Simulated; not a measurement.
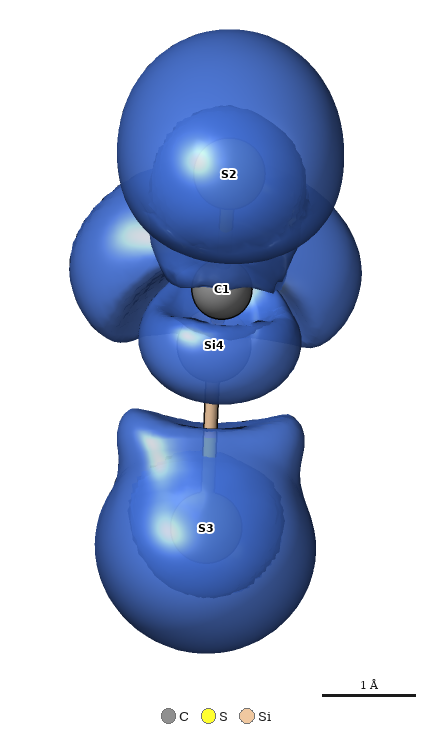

CS₂Si. Isosurface of the ELF at 0.75 (blue), seen at an oblique angle. Core shells and regions of very low density are left out.

Geometry: PBE-D3(BJ)/def2-SVP.

The calculation used isolated molecule in a Gaussian basis; Kohn-Sham density functional theory, functional PBE0.

```tsv
atom	x (Å)	y (Å)	z (Å)
C	0.6391	-2.4948	1.3343
S	-0.1875	-3.5271	2.1701
S	2.2747	-0.2135	-0.5048
Si	0.5469	-0.9872	0.1391
```

Question: What do the ELF domains correspond to?

Answer: At this value the surface marks out one region on C in which the atom's valence shell and bonds are merged, two regions on S in which the atom's valence shell and bonds are merged and one lobe on Si, pointing away from the bonds (lone pairs).

Values along some short contacts:
C–S (1.56 Å): the ELF peaks at about 0.90 between the atoms, as expected for localised, covalent bonding. C–Si (1.93 Å): the ELF peaks at about 0.95 between the atoms (a covalent bond).

The run behind this (4 atoms in its input) needed 7.8 s on one thread of Arm Neoverse V2. Command: `dft run input.yaml --threads 1 --pin off --max-ram 2610MiB --events-out events.jsonl --progress --plain --runs-dir runs`. The host was shared with other jobs. The program was a development build.
